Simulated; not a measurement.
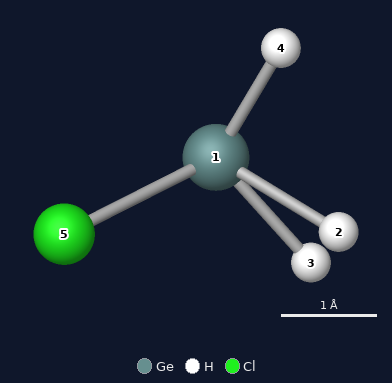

**Figure 1.** The structure as given in the input (ball-and-stick view, seen at a tilt; atoms are numbered from 1 in the order of the input). Sticks mark near contacts.

## GeH3Cl: molecular dynamics (part 1 of 5)

System: GeH3Cl.
Method: RKS r2SCANh-D4/def2-SVP.

It belongs to a series of runs on one base structure; here: dynamics from the highest image of the converged band. Figures and captions count atoms from 1; the log counts them from 0 in places.

## The program's output
```
Engine: dft, aarch64-unknown-linux-gnu
Functional definition: r2SCANh
  parameter a = 0.1
  parameter k0 = 0.174
  parameter k1 = 0.065
  parameter a1 = 4.9479
  exchange = (1 - a)*r2scan_x(k0 = k0, k1 = k1, a1 = a1) + a*exact_x
  correlation = r2scan_c
680 factors; integrals over basis functions are off by at most 3.3e-4 eV
mean field evaluation 1: about -69075.4919 eV, gradient 1.5e1 eV
mean field evaluation 2: about -69075.2782 eV, gradient 1.7e1 eV
mean field evaluation 4: about -69075.8782 eV, gradient 6.5e-1 eV
mean field evaluation 8: about -69075.8817 eV, gradient 8.6e-3 eV
mean field -69075.88171801 eV, -2538.4918318226 hartree, gradient 3.6e-5 eV, S^2 0.000000; 0 other end points of the search recorded, 0 dependent functions left out
the calculation of the forces begins
reference -69075.88172463 eV, -2538.4918320659 hartree; 26, 26 occupied and 39, 39 virtual orbitals, 680 factors
md step     0: t =     0.00 fs  T =   100.0 K  F+E_penalty+E_count = -69075.89983938 eV  E_kin = 0.038778 eV  conserved = -69075.86106138 eV  (23 SCF iters)
these checks for a lower state are left out or cut short: starts, cluster_reference, orbital_swaps, neighbouring_geometries, increment
680 factors; integrals over basis functions are off by at most 3.4e-4 eV
mean field evaluation 16: about -69075.8807 eV, gradient 3.2e-2 eV
mean field -69075.88065893 eV, -2538.4917929019 hartree, gradient 4.1e-5 eV, S^2 0.000000; 0 other end points of the search recorded, 0 dependent functions left out
the calculation of the forces begins
reference -69075.88066554 eV, -2538.4917931451 hartree; 26, 26 occupied and 39, 39 virtual orbitals, 680 factors
md step     1: t =     0.50 fs  T =    97.2 K  F+E_penalty+E_count = -69075.89875831 eV  E_kin = 0.037702 eV  conserved = -69075.86105590 eV  (26 SCF iters)
[... from here on the SCF iterations and repeated set-up lines of each step are left out, up to the last step ...]
md step     2: t =     1.00 fs  T =    90.0 K  F+E_penalty+E_count = -69075.89591606 eV  E_kin = 0.034886 eV  conserved = -69075.86103053 eV  (26 SCF iters)
md step     3: t =     1.50 fs  T =    79.3 K  F+E_penalty+E_count = -69075.89173794 eV  E_kin = 0.030750 eV  conserved = -69075.86098794 eV  (26 SCF iters)
md step     4: t =     2.00 fs  T =    67.0 K  F+E_penalty+E_count = -69075.88691462 eV  E_kin = 0.025980 eV  conserved = -69075.86093509 eV  (23 SCF iters)
md step     5: t =     2.50 fs  T =    55.2 K  F+E_penalty+E_count = -69075.88229181 eV  E_kin = 0.021410 eV  conserved = -69075.86088188 eV  (23 SCF iters)
md step     6: t =     3.00 fs  T =    46.1 K  F+E_penalty+E_count = -69075.87871474 eV  E_kin = 0.017875 eV  conserved = -69075.86083933 eV  (23 SCF iters)
md step     7: t =     3.50 fs  T =    41.4 K  F+E_penalty+E_count = -69075.87685875 eV  E_kin = 0.016043 eV  conserved = -69075.86081610 eV  (23 SCF iters)
md step     8: t =     4.00 fs  T =    42.0 K  F+E_penalty+E_count = -69075.87709177 eV  E_kin = 0.016275 eV  conserved = -69075.86081671 eV  (23 SCF iters)
md step     9: t =     4.50 fs  T =    47.9 K  F+E_penalty+E_count = -69075.87940529 eV  E_kin = 0.018565 eV  conserved = -69075.86084001 eV  (23 SCF iters)
md step    10: t =     5.00 fs  T =    58.2 K  F+E_penalty+E_count = -69075.88343451 eV  E_kin = 0.022555 eV  conserved = -69075.86087921 eV  (23 SCF iters)
md step    11: t =     5.50 fs  T =    71.3 K  F+E_penalty+E_count = -69075.88856167 eV  E_kin = 0.027637 eV  conserved = -69075.86092438 eV  (23 SCF iters)
md step    12: t =     6.00 fs  T =    85.4 K  F+E_penalty+E_count = -69075.89406976 eV  E_kin = 0.033105 eV  conserved = -69075.86096511 eV  (23 SCF iters)
md step    13: t =     6.50 fs  T =    98.8 K  F+E_penalty+E_count = -69075.89930527 eV  E_kin = 0.038312 eV  conserved = -69075.86099304 eV  (26 SCF iters)
md step    14: t =     7.00 fs  T =   110.4 K  F+E_penalty+E_count = -69075.90381100 eV  E_kin = 0.042808 eV  conserved = -69075.86100331 eV  (26 SCF iters)
md step    15: t =     7.50 fs  T =   119.7 K  F+E_penalty+E_count = -69075.90740572 eV  E_kin = 0.046411 eV  conserved = -69075.86099477 eV  (26 SCF iters)
md step    16: t =     8.00 fs  T =   127.0 K  F+E_penalty+E_count = -69075.91020563 eV  E_kin = 0.049236 eV  conserved = -69075.86096960 eV  (25 SCF iters)
md step    17: t =     8.50 fs  T =   133.2 K  F+E_penalty+E_count = -69075.91259493 eV  E_kin = 0.051663 eV  conserved = -69075.86093183 eV  (26 SCF iters)
md step    18: t =     9.00 fs  T =   140.0 K  F+E_penalty+E_count = -69075.91516368 eV  E_kin = 0.054277 eV  conserved = -69075.86088678 eV  (24 SCF iters)
md step    19: t =     9.50 fs  T =   149.0 K  F+E_penalty+E_count = -69075.91862798 eV  E_kin = 0.057789 eV  conserved = -69075.86083915 eV  (26 SCF iters)
md step    20: t =    10.00 fs  T =   162.4 K  F+E_penalty+E_count = -69075.92375057 eV  E_kin = 0.062957 eV  conserved = -69075.86079369 eV  (25 SCF iters)
md step    21: t =    10.50 fs  T =   181.8 K  F+E_penalty+E_count = -69075.93126751 eV  E_kin = 0.070514 eV  conserved = -69075.86075398 eV  (25 SCF iters)
md step    22: t =    11.00 fs  T =   209.2 K  F+E_penalty+E_count = -69075.94182998 eV  E_kin = 0.081107 eV  conserved = -69075.86072276 eV  (25 SCF iters)
md step    23: t =    11.50 fs  T =   245.7 K  F+E_penalty+E_count = -69075.95596185 eV  E_kin = 0.095260 eV  conserved = -69075.86070137 eV  (25 SCF iters)
md step    24: t =    12.00 fs  T =   292.3 K  F+E_penalty+E_count = -69075.97403630 eV  E_kin = 0.113346 eV  conserved = -69075.86069018 eV  (25 SCF iters)
md step    25: t =    12.50 fs  T =   349.6 K  F+E_penalty+E_count = -69075.99627067 eV  E_kin = 0.135582 eV  conserved = -69075.86068845 eV  (25 SCF iters)
md step    26: t =    13.00 fs  T =   417.9 K  F+E_penalty+E_count = -69076.02274142 eV  E_kin = 0.162047 eV  conserved = -69075.86069409 eV  (25 SCF iters)
md step    27: t =    13.50 fs  T =   497.0 K  F+E_penalty+E_count = -69076.05342026 eV  E_kin = 0.192717 eV  conserved = -69075.86070352 eV  (25 SCF iters)
md step    28: t =    14.00 fs  T =   586.7 K  F+E_penalty+E_count = -69076.08823236 eV  E_kin = 0.227520 eV  conserved = -69075.86071239 eV  (25 SCF iters)
md step    29: t =    14.50 fs  T =   687.0 K  F+E_penalty+E_count = -69076.12713208 eV  E_kin = 0.266417 eV  conserved = -69075.86071491 eV  (25 SCF iters)
md step    30: t =    15.00 fs  T =   798.1 K  F+E_penalty+E_count = -69076.17019334 eV  E_kin = 0.309488 eV  conserved = -69075.86070546 eV  (24 SCF iters)
md step    31: t =    15.50 fs  T =   920.7 K  F+E_penalty+E_count = -69076.21769883 eV  E_kin = 0.357019 eV  conserved = -69075.86067957 eV  (25 SCF iters)
md step    32: t =    16.00 fs  T =  1056.2 K  F+E_penalty+E_count = -69076.27021002 eV  E_kin = 0.409575 eV  conserved = -69075.86063544 eV  (25 SCF iters)
md step    33: t =    16.50 fs  T =  1206.9 K  F+E_penalty+E_count = -69076.32859300 eV  E_kin = 0.468017 eV  conserved = -69075.86057597 eV  (25 SCF iters)
md step    34: t =    17.00 fs  T =  1375.7 K  F+E_penalty+E_count = -69076.39397241 eV  E_kin = 0.533462 eV  conserved = -69075.86051018 eV  (25 SCF iters, 3 dispersion substeps)
md step    35: t =    17.50 fs  T =  1565.7 K  F+E_penalty+E_count = -69076.46759305 eV  E_kin = 0.607139 eV  conserved = -69075.86045374 eV  (25 SCF iters, 3 dispersion substeps)
md step    36: t =    18.00 fs  T =  1779.8 K  F+E_penalty+E_count = -69076.55058715 eV  E_kin = 0.690160 eV  conserved = -69075.86042684 eV  (25 SCF iters, 3 dispersion substeps)
md step    37: t =    18.50 fs  T =  2019.8 K  F+E_penalty+E_count = -69076.64367763 eV  E_kin = 0.783227 eV  conserved = -69075.86045095 eV  (25 SCF iters, 3 dispersion substeps)
md step    38: t =    19.00 fs  T =  2285.7 K  F+E_penalty+E_count = -69076.74687363 eV  E_kin = 0.886331 eV  conserved = -69075.86054279 eV  (25 SCF iters, 3 dispersion substeps)
md step    39: t =    19.50 fs  T =  2575.0 K  F+E_penalty+E_count = -69076.85923359 eV  E_kin = 0.998522 eV  conserved = -69075.86071151 eV  (25 SCF iters, 3 dispersion substeps)
md step    40: t =    20.00 fs  T =  2882.6 K  F+E_penalty+E_count = -69076.97875117 eV  E_kin = 1.117797 eV  conserved = -69075.86095392 eV  (24 SCF iters, 3 dispersion substeps)
md step    41: t =    20.50 fs  T =  3200.7 K  F+E_penalty+E_count = -69077.10241215 eV  E_kin = 1.241156 eV  conserved = -69075.86125659 eV  (23 SCF iters, 3 dispersion substeps)
md step    42: t =    21.00 fs  T =  3519.6 K  F+E_penalty+E_count = -69077.22641984 eV  E_kin = 1.364827 eV  conserved = -69075.86159282 eV  (23 SCF iters, 3 dispersion substeps)
md step    43: t =    21.50 fs  T =  3828.6 K  F+E_penalty+E_count = -69077.34657731 eV  E_kin = 1.484647 eV  conserved = -69075.86192995 eV  (23 SCF iters, 3 dispersion substeps)
md step    44: t =    22.00 fs  T =  4117.1 K  F+E_penalty+E_count = -69077.45875324 eV  E_kin = 1.596518 eV  conserved = -69075.86223537 eV  (23 SCF iters, 3 dispersion substeps)
md step    45: t =    22.50 fs  T =  4375.8 K  F+E_penalty+E_count = -69077.55934274 eV  E_kin = 1.696861 eV  conserved = -69075.86248156 eV  (23 SCF iters, 3 dispersion substeps)
md step    46: t =    23.00 fs  T =  4598.0 K  F+E_penalty+E_count = -69077.64564594 eV  E_kin = 1.782996 eV  conserved = -69075.86264952 eV  (23 SCF iters, 3 dispersion substeps)
md step    47: t =    23.50 fs  T =  4779.5 K  F+E_penalty+E_count = -69077.71611201 eV  E_kin = 1.853377 eV  conserved = -69075.86273455 eV  (23 SCF iters, 3 dispersion substeps)
md step    48: t =    24.00 fs  T =  4919.3 K  F+E_penalty+E_count = -69077.77037338 eV  E_kin = 1.907624 eV  conserved = -69075.86274984 eV  (23 SCF iters, 3 dispersion substeps)
md step    49: t =    24.50 fs  T =  5019.2 K  F+E_penalty+E_count = -69077.80905550 eV  E_kin = 1.946342 eV  conserved = -69075.86271342 eV  (23 SCF iters, 3 dispersion substeps)
md step    50: t =    25.00 fs  T =  5082.3 K  F+E_penalty+E_count = -69077.83346037 eV  E_kin = 1.970809 eV  conserved = -69075.86265171 eV  (23 SCF iters, 3 dispersion substeps)
md step    51: t =    25.50 fs  T =  5112.6 K  F+E_penalty+E_count = -69077.84515493 eV  E_kin = 1.982564 eV  conserved = -69075.86259084 eV  (23 SCF iters, 3 dispersion substeps)
md step    52: t =    26.00 fs  T =  5113.8 K  F+E_penalty+E_count = -69077.84559212 eV  E_kin = 1.983045 eV  conserved = -69075.86254663 eV  (23 SCF iters, 3 dispersion substeps)
md step    53: t =    26.50 fs  T =  5088.8 K  F+E_penalty+E_count = -69077.83586330 eV  E_kin = 1.973335 eV  conserved = -69075.86252792 eV  (24 SCF iters, 3 dispersion substeps)
md step    54: t =    27.00 fs  T =  5039.1 K  F+E_penalty+E_count = -69077.81658753 eV  E_kin = 1.954057 eV  conserved = -69075.86253008 eV  (24 SCF iters, 3 dispersion substeps)
md step    55: t =    27.50 fs  T =  4965.3 K  F+E_penalty+E_count = -69077.78797339 eV  E_kin = 1.925428 eV  conserved = -69075.86254531 eV  (25 SCF iters, 3 dispersion substeps)
md step    56: t =    28.00 fs  T =  4867.2 K  F+E_penalty+E_count = -69077.74996184 eV  E_kin = 1.887399 eV  conserved = -69075.86256330 eV  (28 SCF iters, 3 dispersion substeps)
md step    57: t =    28.50 fs  T =  4744.5 K  F+E_penalty+E_count = -69077.70240159 eV  E_kin = 1.839827 eV  conserved = -69075.86257433 eV  (28 SCF iters, 3 dispersion substeps)
md step    58: t =    29.00 fs  T =  4597.0 K  F+E_penalty+E_count = -69077.64521112 eV  E_kin = 1.782638 eV  conserved = -69075.86257278 eV  (28 SCF iters, 3 dispersion substeps)
md step    59: t =    29.50 fs  T =  4425.0 K  F+E_penalty+E_count = -69077.57848529 eV  E_kin = 1.715930 eV  conserved = -69075.86255555 eV  (24 SCF iters, 3 dispersion substeps)
md step    60: t =    30.00 fs  T =  4229.3 K  F+E_penalty+E_count = -69077.50255727 eV  E_kin = 1.640037 eV  conserved = -69075.86252067 eV  (27 SCF iters, 3 dispersion substeps)
md step    61: t =    30.50 fs  T =  4011.5 K  F+E_penalty+E_count = -69077.41803522 eV  E_kin = 1.555568 eV  conserved = -69075.86246691 eV  (27 SCF iters, 3 dispersion substeps)
md step    62: t =    31.00 fs  T =  3773.9 K  F+E_penalty+E_count = -69077.32582857 eV  E_kin = 1.463437 eV  conserved = -69075.86239190 eV  (27 SCF iters, 3 dispersion substeps)
md step    63: t =    31.50 fs  T =  3519.8 K  F+E_penalty+E_count = -69077.22718787 eV  E_kin = 1.364898 eV  conserved = -69075.86229028 eV  (27 SCF iters, 3 dispersion substeps)
md step    64: t =    32.00 fs  T =  3253.4 K  F+E_penalty+E_count = -69077.12376547 eV  E_kin = 1.261606 eV  conserved = -69075.86215915 eV  (28 SCF iters, 3 dispersion substeps)
md step    65: t =    32.50 fs  T =  2980.2 K  F+E_penalty+E_count = -69077.01767282 eV  E_kin = 1.155679 eV  conserved = -69075.86199420 eV  (28 SCF iters, 3 dispersion substeps)
md step    66: t =    33.00 fs  T =  2707.1 K  F+E_penalty+E_count = -69076.91153346 eV  E_kin = 1.049740 eV  conserved = -69075.86179344 eV  (28 SCF iters, 3 dispersion substeps)
md step    67: t =    33.50 fs  T =  2442.0 K  F+E_penalty+E_count = -69076.80850626 eV  E_kin = 0.946945 eV  conserved = -69075.86156087 eV  (28 SCF iters, 3 dispersion substeps)
md step    68: t =    34.00 fs  T =  2194.4 K  F+E_penalty+E_count = -69076.71225471 eV  E_kin = 0.850954 eV  conserved = -69075.86130043 eV  (28 SCF iters, 3 dispersion substeps)
md step    69: t =    34.50 fs  T =  1975.0 K  F+E_penalty+E_count = -69076.62687530 eV  E_kin = 0.765853 eV  conserved = -69075.86102201 eV  (27 SCF iters, 3 dispersion substeps)
md step    70: t =    35.00 fs  T =  1794.9 K  F+E_penalty+E_count = -69076.55676856 eV  E_kin = 0.696033 eV  conserved = -69075.86073578 eV  (28 SCF iters, 3 dispersion substeps)
md step    71: t =    35.50 fs  T =  1665.9 K  F+E_penalty+E_count = -69076.50645923 eV  E_kin = 0.646001 eV  conserved = -69075.86045860 eV  (28 SCF iters, 3 dispersion substeps)
md step    72: t =    36.00 fs  T =  1599.1 K  F+E_penalty+E_count = -69076.48031463 eV  E_kin = 0.620099 eV  conserved = -69075.86021557 eV  (29 SCF iters, 3 dispersion substeps)
md step    73: t =    36.50 fs  T =  1604.2 K  F+E_penalty+E_count = -69076.48212237 eV  E_kin = 0.622080 eV  conserved = -69075.86004225 eV  (28 SCF iters, 3 dispersion substeps)
md step    74: t =    37.00 fs  T =  1687.9 K  F+E_penalty+E_count = -69076.51450515 eV  E_kin = 0.654523 eV  conserved = -69075.85998240 eV  (29 SCF iters, 3 dispersion substeps)
md step    75: t =    37.50 fs  T =  1851.9 K  F+E_penalty+E_count = -69076.57822695 eV  E_kin = 0.718149 eV  conserved = -69075.86007818 eV  (28 SCF iters, 3 dispersion substeps)
md step    76: t =    38.00 fs  T =  2091.9 K  F+E_penalty+E_count = -69076.67155093 eV  E_kin = 0.811196 eV  conserved = -69075.86035467 eV  (28 SCF iters, 3 dispersion substeps)
md step    77: t =    38.50 fs  T =  2395.9 K  F+E_penalty+E_count = -69076.78988408 eV  E_kin = 0.929079 eV  conserved = -69075.86080489 eV  (24 SCF iters, 3 dispersion substeps)
md step    78: t =    39.00 fs  T =  2745.2 K  F+E_penalty+E_count = -69076.92591766 eV  E_kin = 1.064534 eV  conserved = -69075.86138352 eV  (25 SCF iters, 3 dispersion substeps)
md step    79: t =    39.50 fs  T =  3116.0 K  F+E_penalty+E_count = -69077.07034341 eV  E_kin = 1.208327 eV  conserved = -69075.86201632 eV  (24 SCF iters, 3 dispersion substeps)
md step    80: t =    40.00 fs  T =  3482.4 K  F+E_penalty+E_count = -69077.21301426 eV  E_kin = 1.350393 eV  conserved = -69075.86262079 eV  (24 SCF iters, 3 dispersion substeps)
md step    81: t =    40.50 fs  T =  3819.5 K  F+E_penalty+E_count = -69077.34423849 eV  E_kin = 1.481114 eV  conserved = -69075.86312499 eV  (23 SCF iters, 3 dispersion substeps)
md step    82: t =    41.00 fs  T =  4106.5 K  F+E_penalty+E_count = -69077.45589401 eV  E_kin = 1.592408 eV  conserved = -69075.86348608 eV  (23 SCF iters, 3 dispersion substeps)
md step    83: t =    41.50 fs  T =  4328.4 K  F+E_penalty+E_count = -69077.54213897 eV  E_kin = 1.678455 eV  conserved = -69075.86368407 eV  (24 SCF iters, 3 dispersion substeps)
md step    84: t =    42.00 fs  T =  4476.8 K  F+E_penalty+E_count = -69077.59972167 eV  E_kin = 1.735999 eV  conserved = -69075.86372242 eV  (24 SCF iters, 3 dispersion substeps)
md step    85: t =    42.50 fs  T =  4549.8 K  F+E_penalty+E_count = -69077.62793252 eV  E_kin = 1.764313 eV  conserved = -69075.86361978 eV  (24 SCF iters, 3 dispersion substeps)
md step    86: t =    43.00 fs  T =  4551.3 K  F+E_penalty+E_count = -69077.62830102 eV  E_kin = 1.764894 eV  conserved = -69075.86340707 eV  (24 SCF iters, 3 dispersion substeps)
md step    87: t =    43.50 fs  T =  4489.7 K  F+E_penalty+E_count = -69077.60411509 eV  E_kin = 1.740997 eV  conserved = -69075.86311792 eV  (24 SCF iters, 3 dispersion substeps)
md step    88: t =    44.00 fs  T =  4376.3 K  F+E_penalty+E_count = -69077.55985078 eV  E_kin = 1.697060 eV  conserved = -69075.86279098 eV  (24 SCF iters, 3 dispersion substeps)
md step    89: t =    44.50 fs  T =  4224.4 K  F+E_penalty+E_count = -69077.50058008 eV  E_kin = 1.638121 eV  conserved = -69075.86245948 eV  (24 SCF iters, 3 dispersion substeps)
md step    90: t =    45.00 fs  T =  4046.9 K  F+E_penalty+E_count = -69077.43145054 eV  E_kin = 1.569301 eV  conserved = -69075.86214964 eV  (25 SCF iters, 3 dispersion substeps)
md step    91: t =    45.50 fs  T =  3856.3 K  F+E_penalty+E_count = -69077.35726541 eV  E_kin = 1.495385 eV  conserved = -69075.86187996 eV  (24 SCF iters, 3 dispersion substeps)
md step    92: t =    46.00 fs  T =  3663.2 K  F+E_penalty+E_count = -69077.28218244 eV  E_kin = 1.420520 eV  conserved = -69075.86166289 eV  (24 SCF iters, 3 dispersion substeps)
md step    93: t =    46.50 fs  T =  3476.2 K  F+E_penalty+E_count = -69077.20951736 eV  E_kin = 1.348011 eV  conserved = -69075.86150625 eV  (25 SCF iters, 3 dispersion substeps)
md step    94: t =    47.00 fs  T =  3301.4 K  F+E_penalty+E_count = -69077.14163259 eV  E_kin = 1.280223 eV  conserved = -69075.86140941 eV  (24 SCF iters, 3 dispersion substeps)
md step    95: t =    47.50 fs  T =  3142.3 K  F+E_penalty+E_count = -69077.07991112 eV  E_kin = 1.218539 eV  conserved = -69075.86137248 eV  (24 SCF iters, 3 dispersion substeps)
md step    96: t =    48.00 fs  T =  3000.1 K  F+E_penalty+E_count = -69077.02476799 eV  E_kin = 1.163376 eV  conserved = -69075.86139176 eV  (25 SCF iters, 3 dispersion substeps)
md step    97: t =    48.50 fs  T =  2873.4 K  F+E_penalty+E_count = -69076.97571090 eV  E_kin = 1.114250 eV  conserved = -69075.86146138 eV  (25 SCF iters, 3 dispersion substeps)
md step    98: t =    49.00 fs  T =  2759.0 K  F+E_penalty+E_count = -69076.93143877 eV  E_kin = 1.069866 eV  conserved = -69075.86157241 eV  (25 SCF iters, 3 dispersion substeps)
md step    99: t =    49.50 fs  T =  2651.7 K  F+E_penalty+E_count = -69076.88998701 eV  E_kin = 1.028274 eV  conserved = -69075.86171275 eV  (25 SCF iters, 3 dispersion substeps)
md step   100: t =    50.00 fs  T =  2545.4 K  F+E_penalty+E_count = -69076.84893054 eV  E_kin = 0.987066 eV  conserved = -69075.86186455 eV  (25 SCF iters, 3 dispersion substeps)
md step   101: t =    50.50 fs  T =  2433.5 K  F+E_penalty+E_count = -69076.80566522 eV  E_kin = 0.943661 eV  conserved = -69075.86200417 eV  (25 SCF iters, 3 dispersion substeps)
md step   102: t =    51.00 fs  T =  2309.7 K  F+E_penalty+E_count = -69076.75777753 eV  E_kin = 0.895669 eV  conserved = -69075.86210856 eV  (24 SCF iters, 3 dispersion substeps)
md step   103: t =    51.50 fs  T =  2169.6 K  F+E_penalty+E_count = -69076.70346735 eV  E_kin = 0.841324 eV  conserved = -69075.86214362 eV  (24 SCF iters, 3 dispersion substeps)
md step   104: t =    52.00 fs  T =  2011.4 K  F+E_penalty+E_count = -69076.64204293 eV  E_kin = 0.779962 eV  conserved = -69075.86208128 eV  (24 SCF iters, 3 dispersion substeps)
md step   105: t =    52.50 fs  T =  1837.3 K  F+E_penalty+E_count = -69076.57437745 eV  E_kin = 0.712479 eV  conserved = -69075.86189852 eV  (24 SCF iters, 3 dispersion substeps)
md step   106: t =    53.00 fs  T =  1654.7 K  F+E_penalty+E_count = -69076.50324684 eV  E_kin = 0.641656 eV  conserved = -69075.86159056 eV  (24 SCF iters, 3 dispersion substeps)
md step   107: t =    53.50 fs  T =  1475.6 K  F+E_penalty+E_count = -69076.43339363 eV  E_kin = 0.572216 eV  conserved = -69075.86117790 eV  (24 SCF iters, 3 dispersion substeps)
md step   108: t =    54.00 fs  T =  1316.5 K  F+E_penalty+E_count = -69076.37120375 eV  E_kin = 0.510496 eV  conserved = -69075.86070807 eV  (24 SCF iters, 3 dispersion substeps)
md step   109: t =    54.50 fs  T =  1195.8 K  F+E_penalty+E_count = -69076.32395342 eV  E_kin = 0.463699 eV  conserved = -69075.86025453 eV  (24 SCF iters, 3 dispersion substeps)
md step   110: t =    55.00 fs  T =  1131.5 K  F+E_penalty+E_count = -69076.29867441 eV  E_kin = 0.438771 eV  conserved = -69075.85990297 eV  (24 SCF iters, 3 dispersion substeps)
md step   111: t =    55.50 fs  T =  1137.5 K  F+E_penalty+E_count = -69076.30084166 eV  E_kin = 0.441112 eV  conserved = -69075.85972944 eV  (25 SCF iters, 3 dispersion substeps)
md step   112: t =    56.00 fs  T =  1220.9 K  F+E_penalty+E_count = -69076.33320482 eV  E_kin = 0.473426 eV  conserved = -69075.85977889 eV  (25 SCF iters, 3 dispersion substeps)
md step   113: t =    56.50 fs  T =  1379.8 K  F+E_penalty+E_count = -69076.39509410 eV  E_kin = 0.535043 eV  conserved = -69075.86005132 eV  (25 SCF iters, 3 dispersion substeps)
```

Timing: the r2SCANh-D4/def2-SVP dynamics run behind this (5 atoms in its input) took 10 min of wall time on one thread of Arm Neoverse V1, with a peak memory of 0.14 GiB. Launch command: `dft run input.yaml --threads 1 --pin off --max-ram 2048MiB --backend cpu --events-out ev --progress --plain --runs-dir out`. The host was shared with other jobs. The program was a development build.
